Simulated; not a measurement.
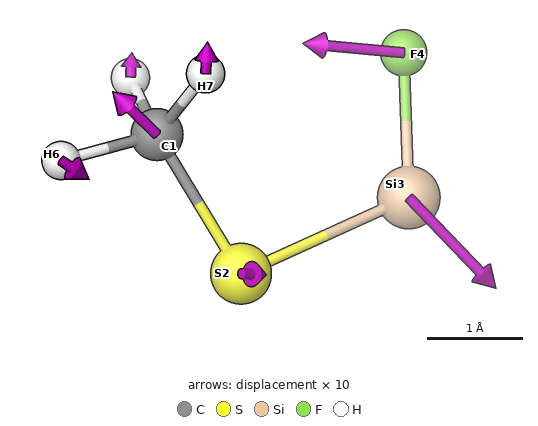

This is a relaxation of CH$_{3}$FSSi. The starting structure is drawn; purple arrows show the displacements, magnified 10 times. The two geometries are superimposed by the best rigid fit.

A ball-and-stick model, seen from a free direction.

The run was meant to prepare an end point of a later path (torsion) calculation, from a guessed geometry; whether the relaxed structure still is that end point isn't judged here.

Method: RKS B3LYP/def2-SVP. (no spin polarisation; force threshold 0.015 eV/Å; at most 40 steps)

**What did the optimiser do to the structure, and how much energy did it gain?**

Over 6 geometry steps the energy falls by 12.9 kcal/mol. Largest force component: 4.2 eV/Å at the start, 0.013 eV/Å at the end. The largest move after the best rigid fit is that of the Si atom, 0.14 Å. By element the largest moves are Si 0.14 Å, F 0.11 Å, C 0.07 Å, S 0.04 Å, H 0.04 Å. Among the contacts that change: F–Si 1.524 → 1.652 Å, C–S 1.751 → 1.842 Å, C–H 1.165 → 1.098 Å, S–Si 2.141 → 2.161 Å. Bond angles that change, for instance: S–Si–F 109.9° → 99.9°, H–C–H 104.9° → 109.7°, C–S–Si 101.2° → 105.7°.

A run of the B3LYP/def2-SVP relaxation behind this (7 atoms in its input) took 22 s of wall time on one thread of Intel Xeon Platinum 8223CL (Skylake/Cascade Lake), with a peak memory of 0.17 GiB. The host was shared, so the time is rough. The program was a development build.
